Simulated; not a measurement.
**Mo2C monolayer: modes against uniaxial strain along the armchair direction, normal to a, with the width clamped**

Aim: how do the optical modes of Mo2C monolayer shift and split under this strain?

Calculated with an electronic-structure code; DFT PBEsol, scalar-relativistic, plane waves, PAW; PAW set soft_1.

### 1. Set-up

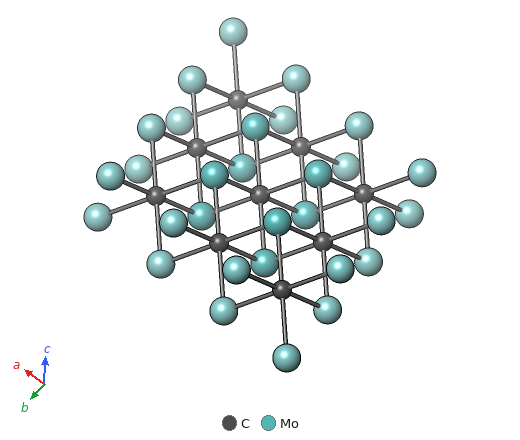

Start, viewed from a free direction; carbon dark grey, molybdenum teal. 2×2×1 cells are drawn. Some periodic images of atoms are drawn too.

The cell holds 3 atoms: 1 C and 2 Mo. Cell: a = 2.950 Å, b = 2.950 Å, c = 28.600 Å, α = 90.0°, β = 90.0°, γ = 120.0°. Vacuum lies along c. The height across the vacuum is the one that the program set for its solve, not the one typed.

### 2. Bringing the structure to rest

Harmonic phonons are second derivatives at a point where the forces vanish, and they are wanted at zero stress, so atoms and cell are relaxed first. The program lengthens the typed cell of 20.0 Å along the normal to 28.6 Å, as its cut-off of the electrostatics needs, and moves no atom.

input.yaml reads:

```yaml
crystal:
  lattice:
    - [2.95, 0.0, 0.0]
    - [-1.475, 2.55477, 0.0]
    - [0.0, 0.0, 20.0]
  atoms:
    - { symbol: C, position: [0.0, 0.0, 0.5] }
    - { symbol: Mo, position: [0.333333, 0.666667, 0.56] }
    - { symbol: Mo, position: [0.666667, 0.333333, 0.44] }
  periodic: [true, true, false]
kpoints:
  mp_grid: { grid: [18, 18, 1] }
hamiltonian:
  xc: pbesol
  pseudopotentials: { kind: paw, paw: { folder: soft_1 }, xc_functional: pbe }
scf:
  occupations: { method: gaussian, width: 0.1 }
output:
  forces: true
  stress: true
  eigenvalues: true
  write_density: true
  write_potential: true
  elf: true
  volumetric_format: npy
relax:
  adjacent_minimum: "off"
  f_tol: 0.005
  max_steps: 80
  cell: { stress_2d_tol: 0.02 }
```

The run is started by

```bash
> dft run input.yaml --threads 4 --pin off --max-ram 16384MiB --backend cpu --events-out ev --progress --plain --runs-dir out
```

Numbers of over 12 decimals in the logs are rounded to 6 here.

Log:

```text
Warning: crystal.periodic: the lattice vector that does not repeat stood 0.000° off the slab's normal, 20.000 Å along it as the deck builds it. The run solves the slab on a vector along the normal, 28.600 Å long, with every atom where it was (on the deck's vector they left 17.60 Å outside them, and the widest stretch free of ions among them is 1.20 Å). A fractional position that the run reports is one of the run's ce [...]
Warning: the atoms were moved onto the symmetric positions of the space group found under crystal.symmetry.tolerance 1.0e-5 (fractional; no operation is sought that the atoms, as they stand in a round, miss by more than twice it, and no atom is moved by as much as it), and the run uses the moved positions. Before a round's move an operation carried an atom to 2.95e-6 Å from where it should land, the largest such dist [...]
crystal.periodic: the lattice vector that does not repeat stood 0.000° off the slab's normal, 20.000 Å along it as the deck builds it. The run solves the slab on a vector along the normal, 28.600 Å long, with every atom where it was (on the deck's vector they left 17.60 Å outside them, and the widest stretch free of ions among them is 1.20 Å). A fractional position that the run reports is one of the run's cell, which [...]
Engine: dft, aarch64-unknown-linux-gnu
Pseudopotentials: kind: paw
Pseudopotential: C, paw, valence charge 4, recommended cutoff 420 eV (normal), soft_1/C.paw
Pseudopotential: Mo, paw, valence charge 14, recommended cutoff 420 eV (normal), soft_1/Mo.paw
Functional definition: PBEsol
  exchange = pbesol_x
  correlation = pbesol_c
Crystal: 3 atoms, lattice volume = 215.546 Å³
Basis set: ecut = 420 eV, 4139 PW (Γ), exchange–correlation on 40×40×384 points (8 copies of the dense FFT grid, shifted against one another)
Bands: 20, of which v1, the nominal top of the filled ones, is band 16 counted from 1 (15 counted from 0)
Symmetry: 12 space group operations
Space group: P-3m1 (ITA 164), of the structure as read, at distance tolerance 6.0e-5 Å
k-points: 37 of 324
Non-local potential: C, projectors of the file, l = 0: 2, l = 1: 2, l = 2: 1
Non-local potential: Mo, projectors of the file, l = 0: 3, l = 1: 2, l = 2: 2, l = 3: 1
PAW form: soft (Blöchl's): semilocal exchange-correlation on the pseudo side does not see the compensation charge
PAW frozen core: C, regenerated for the run's functional, and the local potential with it (the file was generated under x = pbe(κ = 0.804, μ = 0.219515), c = pbe(β = 0.066725))
PAW frozen core: Mo, regenerated for the run's functional, and the local potential with it (the file was generated under x = pbe(κ = 0.804, μ = 0.219515), c = pbe(β = 0.066725))
PAW one-centre angular grid: C, 110 points (default); XC on 64 Gauss nodes
PAW one-centre angular grid: Mo, 590 points (default); XC on 64 Gauss nodes
Initial density: superposition of atomic densities (neutral atoms: chi_scale 0, normalization atom)
Initial wavefunctions: pseudopotential atomic-orbital guess
Functional: x = pbesol(κ = 0.804, μ = 0.123457), c = pbesol(β = 0.046)
SCF iter   1: F=—  HF=-10044.109205 eV  |F-HF|=—  |Δ(HF+E_count)|=         —  Δρ=7.24e-2  dr2=2.18e1  ethr=3.10e-3  ⟨swp⟩=11.6  Hψ=6115  notcnv=0
preconditioner: auto → LDOS  [metal: Δε(μ)=0.048 eV  Ē_g=7.340 eV  σ=0.100 eV  W_gap=0.27  n_scr=18 (ndim 8)  ℏωp=10.1 eV  f_vac=0.744  D(μ)=2.73/eV (n_scr^D=12)  β→1.0]
SCF iter   2: F=—  HF=-10040.227447 eV  |F-HF|=—  |Δ(HF+E_count)|=    3.88e0  Δρ=3.75e-2  dr2=5.41e0  ethr=3.10e-3  ⟨swp⟩=5.3  Hψ=2759  notcnv=0
SCF iter   3: F=—  HF=-10039.186388 eV  |F-HF|=—  |Δ(HF+E_count)|=    1.04e0  Δρ=7.54e-3  dr2=2.40e-1  ethr=3.10e-3  ⟨swp⟩=5.0  Hψ=2612  notcnv=0  defer=5
SCF iter   4: F=—  HF=-10039.123389 eV  |F-HF|=—  |Δ(HF+E_count)|=   6.30e-2  Δρ=1.86e-3  dr2=8.01e-3  ethr=7.51e-4  ⟨swp⟩=3.2  Hψ=2008  notcnv=0  defer=4
SCF iter   5: F=—  HF=-10039.125300 eV  |F-HF|=—  |Δ(HF+E_count)|=   1.91e-3  Δρ=5.19e-4  dr2=5.10e-4  ethr=2.50e-5  ⟨swp⟩=3.7  Hψ=1744  notcnv=0  defer=4
SCF iter   6: F=—  HF=-10039.125406 eV  |F-HF|=—  |Δ(HF+E_count)|=   1.06e-4  Δρ=1.42e-4  dr2=4.24e-5  ethr=1.59e-6  ⟨swp⟩=4.1  Hψ=1708  notcnv=0  defer=4
SCF iter   7: F=—  HF=-10039.125591 eV  |F-HF|=—  |Δ(HF+E_count)|=   1.85e-4  Δρ=3.40e-5  dr2=3.89e-6  ethr=1.33e-7  ⟨swp⟩=4.0  Hψ=1779  notcnv=0  defer=4
SCF iter   8: F=—  HF=-10039.125592 eV  |F-HF|=—  |Δ(HF+E_count)|=   6.02e-7  Δρ=1.10e-5  dr2=4.18e-7  ethr=1.22e-8  ⟨swp⟩=3.7  Hψ=1670  notcnv=0  defer=4
iter 9 did not close the SCF: its close was put off until two iterations running show no level that it waits for move by more than its bar (scf_convergence_deferred on its scf_iter line)
SCF iter   9: F=-10039.125592 eV  HF=-10039.125592 eV  |F-HF|=1.53e-8  |Δ(HF+E_count)|=   3.42e-7  Δρ=2.23e-6  dr2=1.45e-8  ethr=3.13e-10  ⟨swp⟩=23.3  Hψ=9996  notcnv=0
SCF iter  10: F=-10039.125592 eV  HF=-10039.125592 eV  |F-HF|=3.55e-9  |Δ(HF+E_count)|=   1.81e-8  Δρ=3.69e-7  dr2=6.07e-10  ethr=4.52e-11  ⟨swp⟩=11.8  Hψ=6845  notcnv=0
SCF 1 converged in 10 iterations: F = -10039.125592 eV  dr2 = 6.07e-10
  greatest PAW one-centre occupation: 0.999 electrons in one spin orbital (limit 2), on the Mo atom at site 2 (counted from 0), in its partial waves of l = 0
relax step   1: F+E_penalty+E_count = -10039.12559225 eV  Δ(F+E_penalty+E_count) = +0.000e0 eV  max|allowed force component| = 4.034e-1 eV/Å  Δτ_max = 0.0000 Å  P = -2.113 N/m  Ω = 215.546 Å³  fix = [c, alpha, beta]  reactions: c +0.000 N/m  (10 SCF iters, dr2 threshold 1.00e-7 eV, accepted)
Crystal: 3 atoms, lattice volume = 213.868 Å³
Basis set: ecut = 420 eV, 4127 PW (Γ), exchange–correlation on 40×40×384 points (8 copies of the dense FFT grid, shifted against one another)
Initial density: handed on by an earlier stage of this run
Initial wavefunctions: those handed on with the density
iter 1 solved again at ethr=3.91e-5 eV; its pass at ethr=3.10e-3 eV (dr2=1.25e-2 eV) is discarded
SCF iter   1: F=—  HF=-10039.136238 eV  |F-HF|=—  |Δ(HF+E_count)|=         —  Δρ=1.70e-3  dr2=1.09e-2  ethr=3.91e-5  ⟨swp⟩=3.5  Hψ=6615  notcnv=0
preconditioner: auto → LDOS  [metal: Δε(μ)=0.056 eV  Ē_g=5.938 eV  σ=0.100 eV  W_gap=0.31  n_scr=18 (ndim 8)  ℏωp=10.2 eV  f_vac=0.753  D(μ)=2.09/eV (n_scr^D=12)  β→1.0]
SCF iter   2: F=—  HF=-10039.136117 eV  |F-HF|=—  |Δ(HF+E_count)|=   1.21e-4  Δρ=1.53e-3  dr2=1.04e-2  ethr=3.41e-5  ⟨swp⟩=3.1  Hψ=1348  notcnv=0
SCF iter   3: F=—  HF=-10039.134281 eV  |F-HF|=—  |Δ(HF+E_count)|=   1.84e-3  Δρ=1.55e-4  dr2=1.30e-4  ethr=3.25e-5  ⟨swp⟩=2.8  Hψ=1247  notcnv=0
SCF iter   4: F=—  HF=-10039.134432 eV  |F-HF|=—  |Δ(HF+E_count)|=   1.51e-4  Δρ=3.80e-5  dr2=2.54e-6  ethr=4.05e-7  ⟨swp⟩=3.7  Hψ=1701  notcnv=0
SCF iter   5: F=-10039.134434 eV  HF=-10039.134434 eV  |F-HF|=1.75e-7  |Δ(HF+E_count)|=   1.91e-6  Δρ=1.19e-5  dr2=2.68e-7  ethr=9.37e-10  ⟨swp⟩=24.3  Hψ=10372  notcnv=0
SCF 2 converged in 5 iterations: F = -10039.134434 eV  dr2 = 2.68e-7
relax step   2: F+E_penalty+E_count = -10039.13443370 eV  Δ(F+E_penalty+E_count) = -8.841e-3 eV  max|allowed force component| = 6.153e-3 eV/Å  Δτ_max = 0.0139 Å  P = +0.561 N/m  Ω = 213.868 Å³  energy of the carried Pulay correction = +1.793e-4 eV  fix = [c, alpha, beta]  reactions: c +0.000 N/m  (5 SCF iters, dr2 threshold 3.00e-7 eV, accepted)
Crystal: 3 atoms, lattice volume = 214.949 Å³
iter 1 solved again at ethr=9.64e-7 eV; its pass at ethr=3.10e-3 eV (dr2=3.08e-4 eV) is discarded
SCF iter   1: F=—  HF=-10039.135286 eV  |F-HF|=—  |Δ(HF+E_count)|=         —  Δρ=4.47e-4  dr2=2.79e-4  ethr=9.64e-7  ⟨swp⟩=5.3  Hψ=7311  notcnv=0
preconditioner: auto → LDOS  [metal: Δε(μ)=0.085 eV  Ē_g=5.901 eV  σ=0.100 eV  W_gap=0.45  n_scr=18 (ndim 8)  ℏωp=10.1 eV  f_vac=0.754  D(μ)=2.10/eV (n_scr^D=12)  β→1.0]
SCF iter   2: F=—  HF=-10039.135393 eV  |F-HF|=—  |Δ(HF+E_count)|=   1.08e-4  Δρ=1.59e-4  dr2=5.07e-5  ethr=8.72e-7  ⟨swp⟩=3.8  Hψ=1716  notcnv=0
SCF iter   3: F=—  HF=-10039.135393 eV  |F-HF|=—  |Δ(HF+E_count)|=   7.19e-7  Δρ=5.57e-5  dr2=8.36e-6  ethr=1.59e-7  ⟨swp⟩=3.8  Hψ=1737  notcnv=0
SCF iter   4: F=—  HF=-10039.135392 eV  |F-HF|=—  |Δ(HF+E_count)|=   7.25e-7  Δρ=1.64e-5  dr2=7.51e-7  ethr=2.61e-8  ⟨swp⟩=3.1  Hψ=1366  notcnv=0
SCF iter   5: F=-10039.135392 eV  HF=-10039.135392 eV  |F-HF|=2.67e-8  |Δ(HF+E_count)|=   1.20e-7  Δρ=4.60e-6  dr2=1.01e-7  ethr=9.37e-10  ⟨swp⟩=21.1  Hψ=9473  notcnv=0
SCF 3 converged in 5 iterations: F = -10039.135392 eV  dr2 = 1.01e-7
relax step   3: F+E_penalty+E_count = -10039.13539211 eV  Δ(F+E_penalty+E_count) = -9.584e-4 eV  max|allowed force component| = 2.290e-2 eV/Å  Δτ_max = 0.0056 Å  P = +0.208 N/m  Ω = 214.949 Å³  energy of the carried Pulay correction = +6.368e-5 eV  fix = [c, alpha, beta]  reactions: c +0.000 N/m  (5 SCF iters, dr2 threshold 3.00e-7 eV, accepted)
[...]
relax step   4: F+E_penalty+E_count = -10039.13580653 eV  Δ(F+E_penalty+E_count) = -4.144e-4 eV  max|allowed force component| = 1.981e-3 eV/Å  Δτ_max = 0.0097 Å  P = +0.016 N/m  Ω = 216.353 Å³  energy of the carried Pulay correction = -8.580e-5 eV  fix = [c, alpha, beta]  reactions: c +0.000 N/m  (6 SCF iters, dr2 threshold 7.06e-8 eV, accepted)
Initial wavefunctions: pseudopotential atomic-orbital guess (no wavefunctions were taken with the density)
iter 1 solved again at ethr=1.78e-7 eV; its pass at ethr=3.10e-3 eV (dr2=5.70e-5 eV) is discarded
SCF iter   1: F=—  HF=-10039.135680 eV  |F-HF|=—  |Δ(HF+E_count)|=         —  Δρ=1.39e-5  dr2=2.87e-8  ethr=1.78e-7  ⟨swp⟩=7.0  Hψ=10033  notcnv=0
eigensolver tolerance schedule: the retry pair's looser diagonalisation over-reported the residual by 1984.67 of it (diagonalisation noise at 0.13 of the residual, at the tolerance the schedule requests for it); recorded, not acted on — ethr = c·dr2/N_el stays at c = 1.0e-1
preconditioner: auto → LDOS  [metal: Δε(μ)=0.061 eV  Ē_g=5.896 eV  σ=0.100 eV  W_gap=0.33  n_scr=18 (ndim 8)  ℏωp=10.1 eV  f_vac=0.754  D(μ)=2.38/eV (n_scr^D=12)  β→1.0]
SCF iter   2: F=—  HF=-10039.135887 eV  |F-HF|=—  |Δ(HF+E_count)|=   2.07e-4  Δρ=1.61e-6  dr2=7.12e-9  ethr=8.97e-11  ⟨swp⟩=5.2  Hψ=2563  notcnv=0
SCF iter   3: F=—  HF=-10039.135887 eV  |F-HF|=—  |Δ(HF+E_count)|=   5.35e-8  Δρ=6.43e-7  dr2=1.61e-9  ethr=2.23e-11  ⟨swp⟩=3.2  Hψ=1631  notcnv=0
SCF iter   4: F=—  HF=-10039.135887 eV  |F-HF|=—  |Δ(HF+E_count)|=   3.64e-8  Δρ=3.62e-7  dr2=4.70e-10  ethr=5.03e-12  ⟨swp⟩=3.4  Hψ=1649  notcnv=0
SCF iter   5: F=—  HF=-10039.135887 eV  |F-HF|=—  |Δ(HF+E_count)|=   2.38e-8  Δρ=3.01e-7  dr2=6.18e-11  ethr=1.47e-12  ⟨swp⟩=2.9  Hψ=1265  notcnv=0
SCF iter   6: F=—  HF=-10039.135887 eV  |F-HF|=—  |Δ(HF+E_count)|=   1.10e-7  Δρ=8.72e-8  dr2=1.15e-11  ethr=1.00e-12  ⟨swp⟩=2.1  Hψ=980  notcnv=0
SCF iter   7: F=-10039.135887 eV  HF=-10039.135887 eV  |F-HF|=1.36e-9  |Δ(HF+E_count)|=   1.66e-8  Δρ=1.59e-8  dr2=5.50e-13  ethr=1.00e-12  ⟨swp⟩=14.2  Hψ=5745  notcnv=0
SCF 5 converged in 7 iterations: F = -10039.135887 eV  dr2 = 5.50e-13
relax step   5: F+E_penalty+E_count = -10039.13588665 eV  Δ(F+E_penalty+E_count) = -8.012e-5 eV  max|allowed force component| = 2.019e-3 eV/Å  Δτ_max = 0.0000 Å  P = +0.018 N/m  Ω = 216.353 Å³  fix = [c, alpha, beta]  reactions: c +0.000 N/m  stress off target by 1.80e-2 N/m on what of the cell is left free  SCF on the basis re-selected at this cell (its energy is not comparable with the rows above)  (7 SCF iters)
basis re-selected at this cell: Δ(F+E_penalty+E_count) = -8.012e-5 eV, ΔP = +0.002 N/m vs the last step (what re-selecting the basis moved, of the pressure what is left beyond the Pulay correction that the steps carried, after the strain that the cell walked since its last selection, with what the two solves' SCF thresholds leave and, on support functions, any second-order correction that the steps lacked; it is no m [...]
SCF converged after 7 iterations
Free energy (F): -10039.135887 eV
Harris-Foulkes:  -10039.135887 eV  (|F-HF|=1.36e-9)
Internal energy: -10039.123964 eV  (E = F + TS)
E sigma→0 (E₀):  -10039.129925 eV
Entropy (-TS):   -0.011923 eV (-3.974 meV/atom)
Fermi energy:    -5.007417 eV
--- Per-component energies (eV) ---
  E_band       = -900.252105
  E_kinetic    = 931.054106
  E_local      = -72551.544764  (includes V_loc(G=0)·N_el)
  E_nonlocal   = 325.161548
  E_hartree    = 35609.381439
  E_xc         = -395.706148
  E_vxc        = -494.323539  (∫ρ·V_xc dr)
  E_paw        = -6404.709820  (= ΣΔE_a)
  E_vpaw       = -329.362428  (= ΣTr[D̂ρ^β])
  E_aug_tail   = 0.000126  (compensation charges beyond the density's cutoff)
  E_ewald      = 32446.799848
  E_core_change = 0.439700  (= ΣΔE_core)
  E_smearing   = -0.011923  (= −TS)
  E_closure    = -0.000000  (closes the sum)
  Σ components = -10039.135887   (vs F -10039.135887, Δ=0.00e0)
--- Forces (eV/Å), atoms counted from 1 ---
  atom   1  C     -0.00000000     0.00000000     0.00000000
  atom   2  Mo     0.00000000     0.00000000    -0.00201936
  atom   3  Mo     0.00000000    -0.00000000     0.00201936
  max |Σ_I F_I| component: 4.34e-19 eV/Å
--- 2D stress c σ (N/m, compression-positive) ---
        0.017977       0.000000       0.000000
        0.000000       0.017977      -0.000000
        0.000000      -0.000000       0.000000
  P = ½ c Tr σ = 0.0180 N/m
--- Band table (eV; the first three rows and the last of 37) ---
  k-point 0: bands = [... 12 lower, -7.2230, -6.3838, -6.3838, -5.7136, -5.6485, -4.7830, -4.7830, -3.7071]
  k-point 1: bands = [... 12 lower, -7.2028, -6.5551, -6.3117, -5.7698, -5.5965, -4.8287, -4.8038, -3.6345]
  k-point 2: bands = [... 12 lower, -7.2035, -6.8608, -6.1045, -6.0496, -5.4873, -4.8864, -4.7064, -3.4812]
  k-point 36: bands = [... 12 lower, -6.8820, -6.7257, -6.7257, -5.4709, -3.7811, -3.7811, -2.1911, -2.1911]
--- Relaxed structure (4 steps of the walk, 4 accepted, 1 SCFs on fresh bases) ---
  F+E_penalty+E_count = -10039.13588665 eV   max|allowed force component| = 2.019e-3 eV/Å   (the final SCF, on the basis selected at the relaxed cell)
  cell:  # Å, volume = 216.3535 Å³
    - [2.955518, 0.0, 0]
    - [-1.477759, 2.559554, 0]
    - [0, 0, 28.6]
  atoms:
    - { symbol: C, position: [0, 0, 0.349650] }
    - { symbol: Mo, position: [0.333333, 0.666667, 0.390587] }
    - { symbol: Mo, position: [0.666667, 0.333333, 0.308713] }
```

Run time: 14 s. Hardware: 4 threads of Arm Neoverse V2, shared host; peak memory 0.57 GiB.

The steps of the relaxation:

| step | energy less that of the first step (eV) | largest force component (eV/Å) | volume (Å³) |
| --- | --- | --- | --- |
| 1 | 0.0000 | 0.4034 | 215.55 |
| 2 | -0.0088 | 0.0062 | 213.87 |
| 3 | -0.0098 | 0.0229 | 214.95 |
| 4 | -0.0102 | 0.0020 | 216.35 |
| 5* | -0.0103 | 0.0020 | 216.35 |

Relaxation steps marked * repeat the geometry before them on a plane-wave basis chosen anew for their cell, so energy and pressure can jump there.

Forces are held to the 12 operations that the run works with; a distortion that breaks them can't arise in this run.

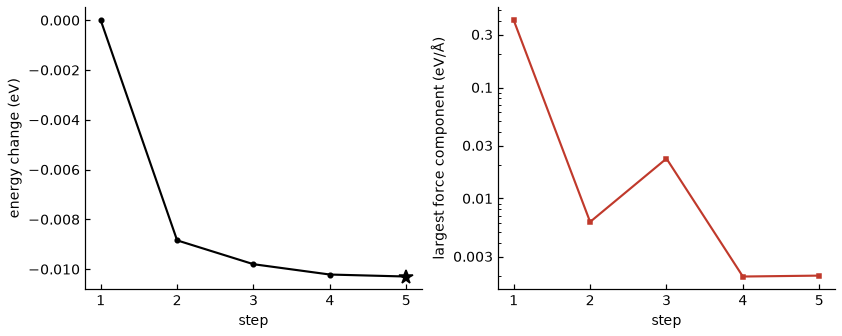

Energy and largest force along the relaxation. Stars mark steps on a basis chosen anew.

```
cell as run  before  after  change
      a (Å)   2.950  2.956  +0.2 %
      b (Å)   2.950  2.956  +0.2 %
```

The atoms that moved most (Å, along periodic axes as changes of fractional coordinates times the final cell, across vacuum about the mean position):

```
atom     dx     dy      dz  length
 Mo3  0.000  0.000   0.029   0.029
 Mo2  0.000  0.000  -0.029   0.029
```

Final coordinates:

```xyz
3
Lattice="2.9555 0.0000 0.0000 -1.4778 2.5596 0.0000 0.0000 0.0000 28.6000" Properties=species:S:1:pos:R:3
C     0.0000    0.0000   10.0000
Mo    0.0000    1.7064   11.1708
Mo    1.4778    0.8532    8.8292
```

This step gave:

| Quantity | Value |
| --- | --- |
| gap on the k-mesh | 0 eV |
| area per atom | 2.522 Å² |

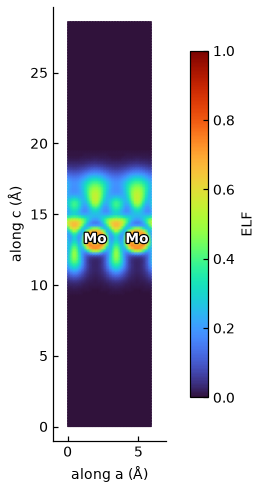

ELF in the ac plane at fractional y = 0.333, with atoms of Mo within 0.2 Å of it. It is the smooth field of the valence electrons, not physical close to the nuclei.

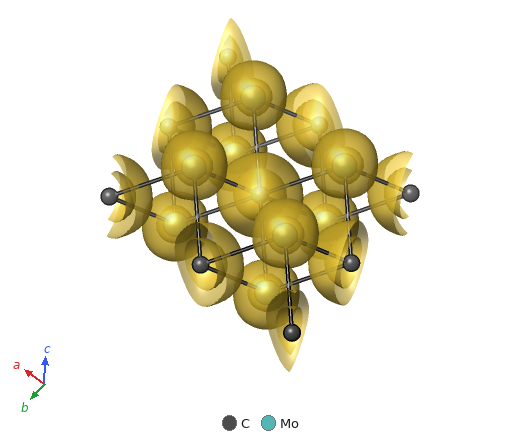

Surface of ELF = 0.67. 2×2×1 cells are drawn.

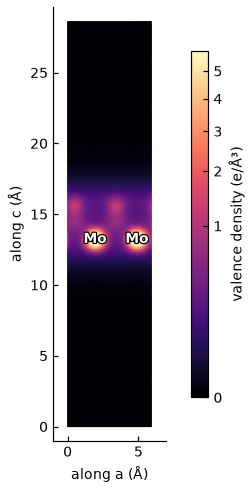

Valence density in the ac plane at fractional y = 0.333, with atoms of Mo within 0.2 Å of it. It is the smooth field of the valence electrons, not physical close to the nuclei. The colour scale is stretched toward low values.

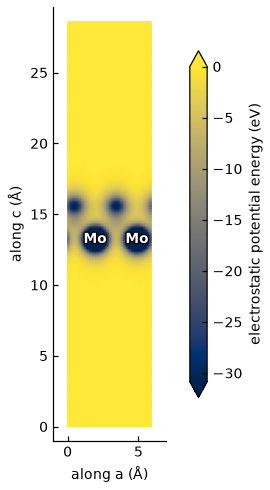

Electrostatic potential energy in the ac plane at fractional y = 0.333, with atoms of Mo within 0.2 Å of it. With pseudopotentials it is smooth inside the atoms' cores, unlike the true potential.

### 3. Tight relaxation

Phonons need small forces and stress, so the relaxation is finished with tight tolerances on 18×18×1 k points.

input.yaml, the sections that differ from step 2:

```yaml
crystal:
  lattice:
    - [2.9555178423, 0.0, 0.0]
    - [-1.4777589212, 2.5595535328, 0.0]
    - [0.0, 0.0, 28.6]
  atoms:
    - { symbol: C, position: [0.0, 0.0, 0.3496503497] }
    - { symbol: Mo, position: [0.3333333333, 0.6666666667, 0.3905873646] }
    - { symbol: Mo, position: [0.6666666667, 0.3333333333, 0.3087133347] }
  periodic: [true, true, false]
scf:
  occupations: { method: methfessel_paxton, width: 0.2 }
output:
  forces: true
  stress: true
  eigenvalues: true
relax:
  adjacent_minimum: "off"
  f_tol: 0.001
  max_steps: 60
  cell: { stress_2d_tol: 0.002 }
# kpoints, hamiltonian: as in step 2
```

Log:

```text
[...]
Crystal: 3 atoms, lattice volume = 216.353 Å³
Basis set: ecut = 420 eV, 4151 PW (Γ), exchange–correlation on 40×40×384 points (8 copies of the dense FFT grid, shifted against one another)
Bands: 20, of which v1, the nominal top of the filled ones, is band 16 counted from 1 (15 counted from 0)
Symmetry: 12 space group operations
[...]
k-points: 37 of 324
[...]
--- Relaxed structure (5 steps of the walk, 4 accepted, 1 SCFs on fresh bases) ---
[...]
cell:  # Å, volume = 216.9953 Å³
    - [2.959899, 2.8910328613412083e-11, 0]
    - [-1.479949, 2.563348, 0]
    - [0, 0, 28.6]
  atoms:
    - { symbol: C, position: [0, 0, 0.349650] }
    - { symbol: Mo, position: [0.333333, 0.666667, 0.390416] }
    - { symbol: Mo, position: [0.666667, 0.333333, 0.308884] }
[key lines of the parts left out:]
SCF converged after 7 iterations
Free energy (F): -10039.128035 eV
Fermi energy:    -4.991429 eV
P = ½ c Tr σ = 0.0015 N/m
```

It took 15 s on 4 threads; peak memory 0.57 GiB.

Relaxation path:

```csv
step,energy less that of the first step (eV),largest force component (eV/Å),volume (Å³)
1,0.0000,0.0156,216.35
2,0.0000,0.0114,216.54
3,0.0000,0.0028,217.00
4,0.0000,0.0032,217.01
5,0.0000,0.0005,217.00
6*,-0.0001,0.0005,217.00
```

Relaxation steps marked * repeat the geometry before them on a plane-wave basis chosen anew for their cell, so energy and pressure can jump there. Relaxation step 4 was tried and not accepted.

The run keeps the 12 symmetry operations that it works with, so distortions that break them were not tested.

```
cell as run  before  after  change
      a (Å)   2.956  2.960  +0.1 %
      b (Å)   2.956  2.960  +0.1 %
```

The relaxed structure:

```
C Mo
1.0
     2.95990    0.00000    0.00000
    -1.47995    2.56335    0.00000
     0.00000    0.00000   28.60000
C Mo
1 2
Cartesian
  0.0000 0.0000 10.0000
  0.0000 1.7089 11.1659
  1.4799 0.8544 8.8341
```

Numbers from this step:

- area per atom: 2.529 Å²

The largest force component left is 0.53 meV/Å, within the tolerances set.

[end of part 1 of 3]

[Logs are printed without paths, hosts, clocks, repeated set-up lines and the standing remarks that a program may print on its own settings, such as how far it seeks lower states.]

[Hosts, paths, dates, database ids (printed as entryN), source tags and the programs' standing remarks are cut or masked in the printed files.]
